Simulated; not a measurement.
# Mg: atomic calculation

Atomic magnesium (Mg) in the configuration [Ne] 3s2. Computed at this level: scalar-relativistic Kohn-Sham, LDA (Slater exchange, Perdew-Wang correlation), spin-unpolarised, spherical densities, finite nucleus (the in-house radial solver).

## Input file
```
Z 12
configuration [Ne] 3s2 3p0 4s0 3d0 4f0
relativity scalar-relativistic
functional lda,pw
spin unpolarised
nucleus finite rms 3.057 fm
c 137.035999084
```

Energies in input and log are in hartree, lengths in bohr (the nuclear radius in fm).

## Output
```
1s      1   2.0000         -46.06245546
2s      1   2.0000          -2.91410762
2p      1   6.0000          -1.71714854
3s      1   2.0000          -0.17573139
3p      1   0.0000          -0.05048874
4s      1   0.0000          -0.00199128
3d      1   0.0000           0.00047664
4f      1   0.0000           0.00070070
Etot -199.45615078321413
Ekin 199.44534891236975
Encl -479.23256168311866
Eh 95.80956549401816
Exc -15.478503506483392
err 2.1375331017213282e-10
it 14
```

## Orbitals

| orbital | occupation | energy (eV) | ⟨r⟩ (bohr) | outer maximum (bohr) |
| --- | --- | --- | --- | --- |
| 1s | 2 | −1253.4 | 0.1311 | 0.0854 |
| 2s | 2 | −79.297 | 0.7008 | 0.548 |
| 2p | 6 | −46.726 | 0.6908 | 0.477 |
| 3s | 2 | −4.782 | 3.132 | 2.51 |
| 3p | 0 | −1.374 | 4.528 | 3.50 |
| 4s | 0 | −0.054 | 15.03 | 9.66 |

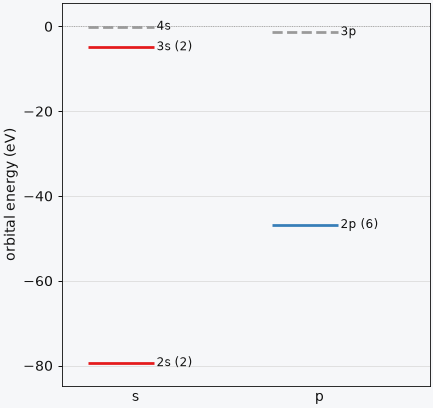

Fig. 1: The outer levels are drawn by angular momentum (occupations in brackets, empty levels dashed). The highest occupied level is 3s at −4.78 eV. From the top down the occupied levels run 3s (−4.78 eV), 2p (−46.7 eV), 2s (−79.3 eV). The lowest empty level drawn is 3p at −1.37 eV.

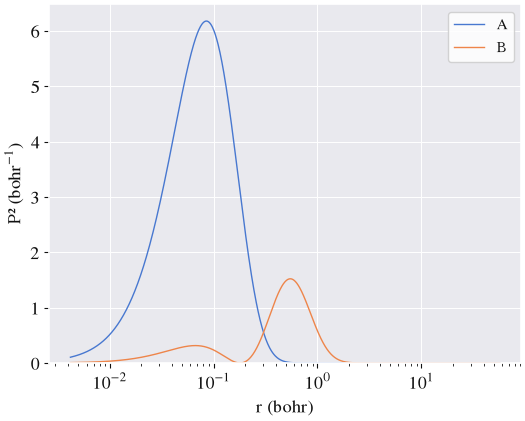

Fig. 2: The radial probability densities P² of 2s and 1s. A is 1s; B is 2s. 1s: outer maximum at 0.0854 bohr, ⟨r⟩ = 0.131 bohr, 0 nodes, eigenvalue −1253 eV; 2s: outer maximum at 0.548 bohr, ⟨r⟩ = 0.701 bohr, 1 node, eigenvalue −79.3 eV.

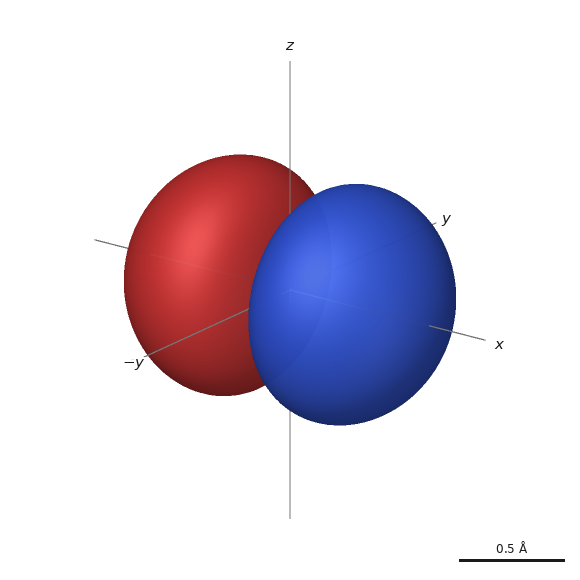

Fig. 3: The 2p(x) orbital. The radial function comes from the spherical calculation and is multiplied by a real spherical harmonic; the overall sign is chosen so that the largest lobe of P(r) is positive; at the scalar-relativistic level it is the large component. The surface of constant |ψ| that holds about 95 % of the electron is drawn, blue where ψ is positive and red where it is negative. It has the nodal plane yz and no radial node. The maximum of P² lies at 0.477 bohr, ⟨r⟩ = 0.691 bohr, 90 % of the charge lies within 1.18 bohr, and the eigenvalue is −46.7 eV, with 6 electrons in the shell.

## Summary

```tsv
quantity	value
outcome	converged
total energy	−199.456151 hartree
kinetic energy	199.445349 hartree
electron–nucleus energy	−479.232562 hartree
Hartree energy	95.809565 hartree
exchange–correlation energy	−15.478504 hartree
radius at density 0.001 e/bohr³	4.52 bohr
SCF iterations	14
hardware	1 CPU thread, shared host
wall time	1 s
```
